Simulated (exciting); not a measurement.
# InF3: the In L₃ edge from the Bethe–Salpeter equation, part 2 of 3

How far do the exchange and direct terms reshape the In L₃ edge of InF3?

exciting sodium; X-ray absorption, core-level Bethe-Salpeter equation, exchange and statically screened direct term, Tamm-Dancoff, all-electron LAPW+lo LDA.

So far. Step 3 (A richer basis for the empty states): Against the first ground state the total energy moves by -10 meV an atom and the gap by -0.01 eV.

**4. Screening, kernels and BSE for In atom 1**

The absorber has 6 F at 2.05 Å (octahedral, site symmetry -3).

File input.xml:

```
<input>
  <title>InF3</title>
  <structure speciespath="." autormt="false" epslat="1.0e-5">
    <crystal>
      <basevect>5.1119926251 2.9514103182 9.0565124506</basevect>
      <basevect>-5.1119926251 2.9514103182 9.0565124506</basevect>
      <basevect>0.0000000000 -5.9028206364 9.0565124506</basevect>
    </crystal>
    <species speciesfile="In.xml" rmt="2.183">
      <atom coord="0.0000000000 0.0000000000 0.0000000000"/>
      <atom coord="0.5000000000 0.5000000000 0.5000000000"/>
    </species>
    <species speciesfile="F.xml" rmt="1.582">
      <atom coord="0.8584000000 0.2500000000 0.6416000000"/>
      <atom coord="0.2500000000 0.6416000000 0.8584000000"/>
      <atom coord="0.6416000000 0.8584000000 0.2500000000"/>
      <atom coord="0.1416000000 0.7500000000 0.3584000000"/>
      <atom coord="0.7500000000 0.3584000000 0.1416000000"/>
      <atom coord="0.3584000000 0.1416000000 0.7500000000"/>
    </species>
  </structure>
  <groundstate do="skip" xctype="LDA_PW" ngridk="3 3 3" rgkmax="6.5" gmaxvr="14" nempty="8" swidth="0.001" maxscl="100" epsengy="1e-5"/>
  <xs xstype="BSE" ngridk="3 3 3" ngridq="3 3 3" vkloff="0.097 0.273 0.493" rgkmax="6.5" nempty="45" gqmax="3" lmaxapwwf="5" lmaxemat="3" broad="0.04851" tevout="true">
    <energywindow intv="133.887 135.504" points="439"/>
    <screening screentype="full" nempty="74"/>
    <BSE xas="true" xasspecies="1" xasatom="1" xasedge="L3" bsetype="singlet" nstlxas="1 41"/>
    <qpointset>
      <qpoint>0 0 0</qpoint>
    </qpointset>
    <plan>
      <doonly task="xsgeneigvec"/>
      <doonly task="writepmatxs"/>
      <doonly task="scrgeneigvec"/>
      <doonly task="scrwritepmat"/>
      <doonly task="screen"/>
      <doonly task="scrcoulint"/>
    </plan>
  </xs>
</input>
```

File input.xml for the exchange start (cutoff and plan only):

```
  gqmax="2"
  <plan>
    <doonly task="exccoulint"/>
  </plan>
```

File input.xml for the last start (plan only):

```
  <plan>
    <doonly task="bse"/>
  </plan>
```

Run with:

```bash
$ OMP_NUM_THREADS=1 mpirun -n 4 exciting
$ OMP_NUM_THREADS=1 mpirun -n 4 exciting
$ OMP_NUM_THREADS=4 exciting
```

Numbers of over 12 decimals in the logs are rounded to 6 here.

The log of the run:

```text
| EXCITING SODIUM started for task xsgeneigvec ( 301)                          =
One-shot GS runs for BSE calculations
One-shot GS runs for k+qmt/2 grids
Info(xsgeneigvec): Generating eigenvectors for Q-point      1
Info(xsgeneigvec): Generation of eigenvectors finished
| EXCITING SODIUM started for task writepmatxs ( 320)                          =
Info(writepmatxs): Momentum matrix elements finished
| EXCITING SODIUM started for task scrgeneigvec ( 401)                         =
One-shot GS runs for BSE calculations
One-shot GS runs for k+qmt/2 grids
Info(xsgeneigvec): Generating eigenvectors for Q-point      1
Using screening GS parameters.
Info(xsgeneigvec): Generation of eigenvectors finished
| EXCITING SODIUM started for task scrwritepmat ( 420)                         =
Info(writepmatxs): Momentum matrix elements finished
Info(scrwritepmat): Momentum matrix elements for screening finished
| EXCITING SODIUM started for task screen ( 430)                               =
Info(screenlauncher): Calculating screening for unshifted q-grid.
Info(screenlauncher): Number of q points:       6
Info(screenlauncher): lowest (partially)  unoccupied state:     41
Info(screenlauncher): highest (partially) occupied state  :     40
Info(screenlauncher): number of occupied states considered:   40
Info(screenlauncher): number of unoccupied states considered:   75
Info(screenlauncher): Starting loop over q-points
Info(screenlauncher): Screening for unshifted q-grid finished
Info(screenlauncher): Screening finished
| EXCITING SODIUM started for task scrcoulint ( 440)                           =
Info(scrcoulintlauncher): Setting up screened Coulomb interaction matrix W.
Info(scrcoulintlauncher): Using momentum transfer vectors from list :   1 to  1
Info(scrcoulintlauncher): Calculating screened Coulomb interaction matrix W
Info(scrcoulintlauncher): Momentum transfer list index: iqmt=  1
Info(scrcoulintlauncher): Momentum transfer: vqmtl=   0.000   0.000   0.000
Info(scrcoulintlauncher): Calculating RR block of W
Info(scrcoulint): Inspecting occupations...
Info(setranges_modxs): Number of non-reduced k-points:       27
Info(setranges_modxs): Number of states considered:       86
Info(setranges_modxs): Number of (partially) occupied states:       30
Info(setranges_modxs): Highest (partially) occupied states:       40
Info(setranges_modxs): Number of (partially) unoccupied states:       46
Info(setranges_modxs): Lowest (partially) unoccupied states:       41
Info(scrcoulint): Selecting transitions...
Info(select_transitions): Inspecting transitions in the  band interval:
  lowest occupied state:   7
  highest occupied state:  10
  lowest unoccupied state:  41
  highest unoccupied state:  81
  Opening gap with a scissor of:      0.000/H      0.000/eV
Info(select_transitions): Number of participating transitions:    4428
Info(scrcoulint): Size of file SCCLI will be about     0.151495 GB
Info(scrcoulint): Using q-grid
Info(scrcoulint): Number of reduced q-points:      6
Info(scrcoulint): Number of non-reduced q-points:     27
Info(scrcoulint): Calculating W(G1,G2,qr) fourier coefficients
Info(scrcoulint): Calculating W matrix elements
Info(scrcoulintlauncher): Screened coulomb interaction finished for iqmt=   1
| EXCITING SODIUM started for task exccoulint ( 441)                           =
Info(exccoulintlauncher): Setting up exchange interaction matrix V.
Info(exccoulintlauncher): Using momentum transfer vectors from list :   1 to  1
Info(exccoulintlauncher):Calculating exchange interaction matrix V
Info(exccoulintlauncher): Momentum transfer list index: iqmt=  1
Info(exccoulintlauncher): Momentum transfer: vqmtl=   0.000   0.000   0.000
Info(exccoulintlauncher): Calculating RR block of V
Info(exccoulint): Inspecting occupations...
Info(setranges_modxs): Number of non-reduced k-points:       27
Info(setranges_modxs): Number of states considered:       86
Info(setranges_modxs): Number of (partially) occupied states:       30
Info(setranges_modxs): Highest (partially) occupied states:       40
Info(setranges_modxs): Number of (partially) unoccupied states:       46
Info(setranges_modxs): Lowest (partially) unoccupied states:       41
Info(exccoulint): Selecting transitions...
Info(select_transitions): Inspecting transitions in the  band interval:
  lowest occupied state:   7
  highest occupied state:  10
  lowest unoccupied state:  41
  highest unoccupied state:  81
  Opening gap with a scissor of:      0.000/H      0.000/eV
Info(select_transitions): Number of participating transitions:    4428
Info(exccoulint): Size of file EXCLI will be about     0.151495 GB
Info(exccoulint): Generating plane wave matrix elements for momentum transfer iqmt=   1
  Timing (in seconds)	   :     775.596
Info(exccoulint): Generating V matrix elements
Info(exccoulint): Zeroing Coulomb potential at G+qmt index:  1
Info(exccoulintlauncher): Exchange interaction finished for iqmt=   1
| EXCITING SODIUM started for task bse ( 445)                                  =
Info(bselauncher): Init time:    0.851936
Info(bselauncher): Setting up and diagonalizing BSE Hamiltonian.
Info(bselauncher): Using momentum transfer vectors from list :   1 to  1
Info(bselauncher): Distributing qmt-points over   1 processes.
Info(bselauncher): BSE type: singlet
Info(bselauncher): Momentum transfer list index: iqmt=  1
Info(bselauncher): Momentum transfer: vqmtl=   0.000   0.000   0.000
Info(bse): Inspecting occupations...
Info(setranges_modxs): Number of non-reduced k-points:       27
Info(setranges_modxs): Number of states considered:       86
Info(setranges_modxs): Number of (partially) occupied states:       30
Info(setranges_modxs): Highest (partially) occupied states:       40
Info(setranges_modxs): Number of (partially) unoccupied states:       46
Info(setranges_modxs): Lowest (partially) unoccupied states:       41
Info(select_transitions): Inspecting transitions in the  band interval:
  lowest occupied state:   7
  highest occupied state:  10
  lowest unoccupied state:  41
  highest unoccupied state:  81
  Opening gap with a scissor of:      0.000/H      0.000/eV
Info(select_transitions): Number of participating transitions:    4428
Info(bse): Selecting transitions...
Info(bse):bsegap (eV):  3655.549264
Info(bse): Assembling BSE matrix
  RR/RA blocks of global BSE-Hamiltonian:
  Size of the Hamiltonian:    4428
  Number of k-points:      27
  Distributing matrix to   1 processes
  Local matrix shape   4428 x  4428
Info(bse): max local RAM needed for BSE matrices ~     0.292170 GB
Info(setup_bse_block): Setting up RR part of hamiltonian
Info(setup_bse_block): Singlet spin state
Info(bse): Diagonalizing RR Hamiltonian (TDA)
Info(bse): Invoking Lapack routine ZHEEVR
      4428 eigen solutions found in the interval:
         i1=       1 i2=    4428
Info(bse): Writing excition energies and oscillator strengths to text file.
Info(makespectrum_dist): Making spectrum using formula for coupling with time reversed AR basis.
Info(makespectrum_dist): Using formalism for vanishing momentum transfer.
Info(writederived): Writing quantities derived from the macroscopic dielectric function.
Info(bselauncher): Spectrum finished for iqmt=  1
Info(bselauncher): All done for BSE type singlet
```

The job ended after 26 min (4 MPI ranks of Intel Xeon at 2.70GHz, shared host).

Wall time by task: xsgeneigvec 18 s, writepmatxs 14 s, scrgeneigvec 18 s, scrwritepmat 10 s, screen 4.3 min, scrcoulint 6.2 min, exccoulint 13 min, bse 90 s.

The In L₃ spectrum of In atom 1 (energy from the Kohn–Sham onset, core level to the lowest empty state found on the meshes used, 3655.25 eV; the ground-state mesh sets it, and the shifted mesh has its lowest transition 0.30 eV above it; Im ε scaled to the maximum of the singlet run; cut below the end of the band set):

```
E (eV)  isotropic  ε ⊥ c  ε ∥ c
  -8.0       0.03   0.03   0.03
  -7.0       0.03   0.03   0.03
  -6.0       0.04   0.04   0.04
  -5.0       0.06   0.06   0.06
  -4.0       0.10   0.10   0.09
  -3.0       0.17   0.18   0.16
  -2.0       0.22   0.23   0.20
  -1.0       0.16   0.17   0.15
   0.0       0.14   0.14   0.14
   1.0       0.15   0.15   0.14
   2.0       0.15   0.15   0.15
   3.0       0.16   0.16   0.15
   4.0       0.19   0.19   0.19
   5.0       0.27   0.27   0.26
   6.0       0.39   0.40   0.38
   7.0       0.61   0.62   0.59
   8.0       0.83   0.85   0.81
   9.0       1.00   1.01   0.97
  10.0       0.94   0.94   0.95
  11.0       0.88   0.87   0.91
  12.0       0.86   0.84   0.88
  13.0       0.83   0.84   0.82
  14.0       0.79   0.79   0.79
  15.0       0.71   0.70   0.72
  16.0       0.64   0.64   0.65
  17.0       0.65   0.66   0.65
  18.0       0.71   0.72   0.71
  19.0       0.74   0.75   0.74
  20.0       0.76   0.77   0.75
  21.0       0.74   0.76   0.71
  22.0       0.68   0.70   0.63
```

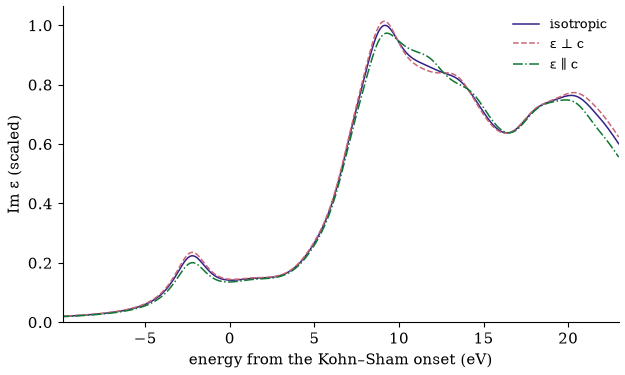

The In L₃ edge of In atom 1.

Maxima (height): -2.2 eV (0.22), 9.2 eV (1.00) and 20.2 eV (0.76).

The Hamiltonian has 4428 rows. The lowest groups of eigenvalues and the brightest ones, on the scale above (the program counts from the shifted mesh's onset, 0.30 eV higher). Core spinors bring spin-forbidden partners, so dark means forbidden by spin or by symmetry, and the shifted mesh splits states that symmetry would keep together:

```csv
energy (eV),states within 10 meV,relative strength
-2.276,4,1.00
-0.559,4,0.033
-0.222,4,0.015
-0.055,4,0.0080
0.020,4,0.040
0.280,4,0.015
7.164,4,0.17
7.222,8,0.14
8.003,8,0.17
9.084,8,0.16
12.960,4,0.16
13.527,4,0.17
```

**5. Independent particles**

Changes to input.xml since step 4:

```diff
@@ -25,3 +25,3 @@
     <screening screentype="full" nempty="74"/>
-    <BSE xas="true" xasspecies="1" xasatom="1" xasedge="L3" bsetype="singlet" nstlxas="1 41"/>
+    <BSE xas="true" xasspecies="1" xasatom="1" xasedge="L3" bsetype="IP" nstlxas="1 41"/>
     <qpointset>
@@ -30,8 +30,3 @@
     <plan>
-      <doonly task="xsgeneigvec"/>
-      <doonly task="writepmatxs"/>
-      <doonly task="scrgeneigvec"/>
-      <doonly task="scrwritepmat"/>
-      <doonly task="screen"/>
-      <doonly task="scrcoulint"/>
+      <doonly task="bse"/>
     </plan>
```

Run with:

```bash
$ OMP_NUM_THREADS=4 exciting
```

The log of the run:

```text
| EXCITING SODIUM started for task bse ( 445)                                  =
Info(bselauncher): Init time:    0.963677
Info(bselauncher): Setting up and diagonalizing BSE Hamiltonian.
Info(bselauncher): Using momentum transfer vectors from list :   1 to  1
Info(bselauncher): Distributing qmt-points over   1 processes.
Info(bselauncher): BSE type: IP
Info(bselauncher): Momentum transfer list index: iqmt=  1
Info(bselauncher): Momentum transfer: vqmtl=   0.000   0.000   0.000
Info(bse): Inspecting occupations...
Info(setranges_modxs): Number of non-reduced k-points:       27
[...]
highest unoccupied state:  81
  Opening gap with a scissor of:      0.000/H      0.000/eV
Info(select_transitions): Number of participating transitions:    4428
Info(bse): Selecting transitions...
Info(bse):bsegap (eV):  3655.549264
Info(bse): IP requested, nothing much to do
Info(bse): Writing excition energies and oscillator strengths to text file.
Info(makespectrum_dist): Making spectrum using formula for coupling with time reversed AR basis.
Info(makespectrum_dist): Using formalism for vanishing momentum transfer.
Info(writederived): Writing quantities derived from the macroscopic dielectric function.
Info(bselauncher): Spectrum finished for iqmt=  1
Info(bselauncher): All done for BSE type IP
```

Wall time 3 s (4 threads).

Maxima (height): 3.3 eV (0.19) and 16.2 eV (0.87). The spectrum differs from the singlet run by 45 % r.m.s. Moving the earlier curve by +4.5 eV leaves 24 %. The highest maximum lies at 16.2 eV (0.87), against 9.2 eV (1.00).

**6. Exchange alone**

Changes to input.xml since step 5:

```diff
@@ -25,3 +25,3 @@
     <screening screentype="full" nempty="74"/>
-    <BSE xas="true" xasspecies="1" xasatom="1" xasedge="L3" bsetype="IP" nstlxas="1 41"/>
+    <BSE xas="true" xasspecies="1" xasatom="1" xasedge="L3" bsetype="RPA" nstlxas="1 41"/>
     <qpointset>
```

Run with:

```bash
$ OMP_NUM_THREADS=4 exciting
```

The log of the run:

```text
| EXCITING SODIUM started for task bse ( 445)                                  =
Info(bselauncher): Init time:    0.891871
Info(bselauncher): Setting up and diagonalizing BSE Hamiltonian.
Info(bselauncher): Using momentum transfer vectors from list :   1 to  1
Info(bselauncher): Distributing qmt-points over   1 processes.
Info(bselauncher): BSE type: RPA
Info(bselauncher): Momentum transfer list index: iqmt=  1
Info(bselauncher): Momentum transfer: vqmtl=   0.000   0.000   0.000
Info(bse): Inspecting occupations...
Info(setranges_modxs): Number of non-reduced k-points:       27
[...]
Info(setup_bse_block): Setting up RR part of hamiltonian
Info(setup_bse_block): Using RPA approximation
Info(bse): Diagonalizing RR Hamiltonian (TDA)
Info(bse): Invoking Lapack routine ZHEEVR
      4428 eigen solutions found in the interval:
         i1=       1 i2=    4428
Info(bse): Writing excition energies and oscillator strengths to text file.
Info(makespectrum_dist): Making spectrum using formula for coupling with time reversed AR basis.
Info(makespectrum_dist): Using formalism for vanishing momentum transfer.
Info(writederived): Writing quantities derived from the macroscopic dielectric function.
Info(bselauncher): Spectrum finished for iqmt=  1
Info(bselauncher): All done for BSE type RPA
```

Wall time 1.7 min (4 threads).

Maxima (height): 3.3 eV (0.19) and 16.2 eV (0.87). The spectrum is that of the independent-particle run within 1 %.

**7. Direct term alone**

Changes to input.xml since step 6:

```diff
@@ -25,3 +25,3 @@
     <screening screentype="full" nempty="74"/>
-    <BSE xas="true" xasspecies="1" xasatom="1" xasedge="L3" bsetype="RPA" nstlxas="1 41"/>
+    <BSE xas="true" xasspecies="1" xasatom="1" xasedge="L3" bsetype="triplet" nstlxas="1 41"/>
     <qpointset>
```

Run with:

```bash
$ OMP_NUM_THREADS=4 exciting
```

The log of the run:

```text
| EXCITING SODIUM started for task bse ( 445)                                  =
Info(bselauncher): Init time:    1.218109
Info(bselauncher): Setting up and diagonalizing BSE Hamiltonian.
Info(bselauncher): Using momentum transfer vectors from list :   1 to  1
Info(bselauncher): Distributing qmt-points over   1 processes.
Info(bselauncher): BSE type: triplet
Info(bselauncher): Momentum transfer list index: iqmt=  1
Info(bselauncher): Momentum transfer: vqmtl=   0.000   0.000   0.000
Info(bse): Inspecting occupations...
[...]
Info(setup_bse_block): Setting up RR part of hamiltonian
Info(setup_bse_block): Triplet spin state
Info(bse): Diagonalizing RR Hamiltonian (TDA)
Info(bse): Invoking Lapack routine ZHEEVR
      4428 eigen solutions found in the interval:
         i1=       1 i2=    4428
Info(bse): Writing excition energies and oscillator strengths to text file.
Info(makespectrum_dist): Making spectrum using formula for coupling with time reversed AR basis.
Info(makespectrum_dist): Using formalism for vanishing momentum transfer.
Info(writederived): Writing quantities derived from the macroscopic dielectric function.
Info(bselauncher): Spectrum finished for iqmt=  1
Info(bselauncher): All done for BSE type triplet
```

Wall time 1.8 min (4 threads).

Maxima (height): -2.2 eV (0.22), 9.2 eV (1.00) and 20.2 eV (0.76). The spectrum is that of the singlet run within 1 %.

(Part 2 of 3 ends here.)

[Banner, clock and machine lines of the logs are left out without a mark of their own.]

[Logs are printed without paths, hosts, clocks, repeated set-up lines and the standing remarks that a program may print on its own settings, such as how far it seeks lower states.]

[Hosts, paths, dates, database ids (printed as entryN), source tags and the programs' standing remarks are cut or masked in the printed files.]
